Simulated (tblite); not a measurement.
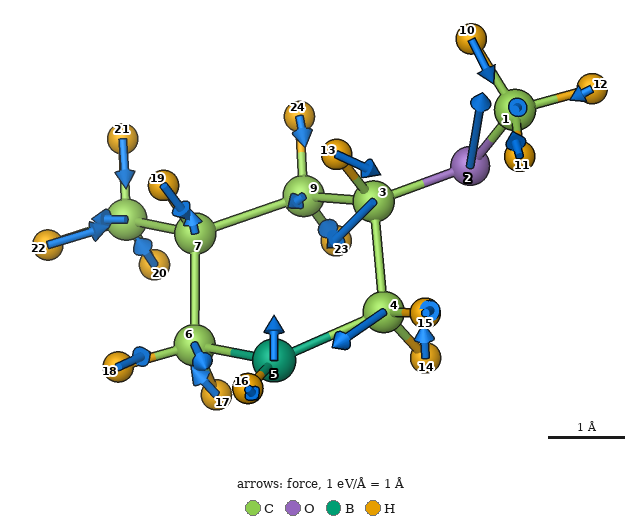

Starting geometry of C₇H₁₅BO with the computed forces as blue arrows. A ball-and-stick model, seen at a tilt.

Theory: GFN2-xTB geometry optimisation, gas phase in tblite 0.8.0. 

**What follows when this structure is relaxed?**

It isn't relaxed: the largest force vector, on the O atom, is 1.56 eV/Å. The final displacements have little in common with the starting forces (cosine between the two patterns 0.17). An H atom moves most after the best rigid fit: 0.83 Å. By element the largest moves are H 0.83 Å, C 0.29 Å, O 0.24 Å, B 0.10 Å. Near-neighbour distances that change, for instance: C–H 1.117 → 1.088 Å, C–O 1.429 → 1.401 Å, B–C 1.599 → 1.572 Å, C–C 1.547 → 1.535 Å. Bond angles that change, for instance: B–C–C 109.7° → 115.2°, O–C–H 113.8° → 108.6°, C–O–C 109.9° → 114.9°. Among other motions, torsion angles change about B–C by about 35°, B–C by about 35°, C–O by about 25°. After 109 geometry steps the energy has fallen by 0.342 eV. Cost: 0.68 s on 1 thread of Arm Neoverse V2, on a shared host.
